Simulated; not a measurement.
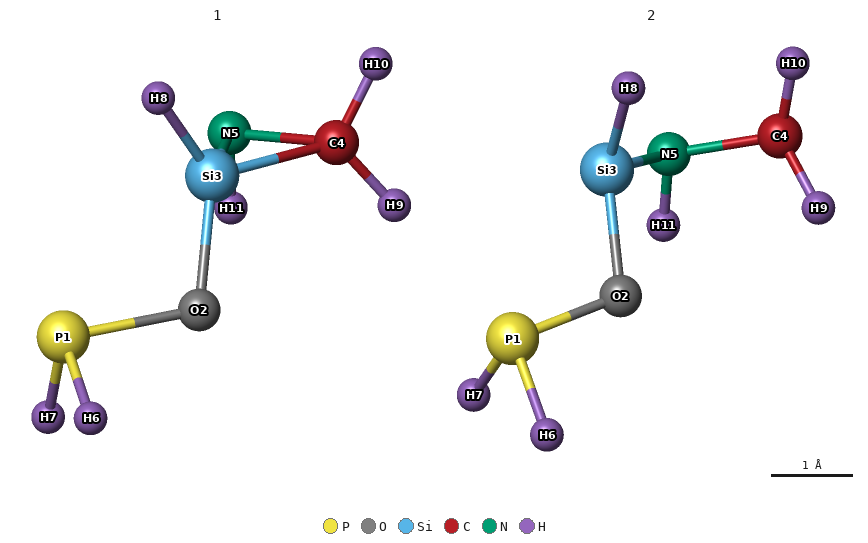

Two geometries of CH$_{6}$NOPSi, drawn at one scale. One is the start of a relaxation, the other its converged end. Style: ball-and-stick. Shown from a free direction.

These are results of UKS PBE-D4/STO-3G, not measurements. (collinear spin; force threshold 0.02 eV/Å; at most 40 steps)

Q: Which geometry has the lower energy?

A: Structure 1 is the relaxed one. The run prepares the start of a later molecular dynamics calculation, from a guessed geometry. Over 17 geometry steps the energy falls by 94.9 kcal/mol. Largest force component: 6.6 eV/Å at the start, 0.015 eV/Å at the end. The atom that moves furthest after the best rigid fit is Si3 (0.54 Å). Largest moves by element: Si 0.54 Å, H 0.51 Å, C 0.31 Å, N 0.29 Å, O 0.25 Å, P 0.20 Å. Some distances before and after: Si3–C4 2.385 → 1.826 Å, P1–O2 1.551 → 1.777 Å, Si3–N5 1.633 → 1.837 Å, C4–N5 1.487 → 1.597 Å. New bonds form: Si3–C4 (2.39 → 1.83 Å). Among the angles between lasting bonds that change: Si3–N5–C4 99.6° → 63.8°, O2–Si3–N5 109.8° → 120.7°, C4–N5–H11 111.4° → 101.6°. Among other motions, torsion angles change about P1–O2 by about 20°. The run took 43 s on 1 thread of Intel(R) Xeon(R) 6975P-C (Granite Rapids) (shared host), peak memory 0.21 GiB.

Limits of the set-up: STO-3G is a minimal basis, so the numbers are rough.
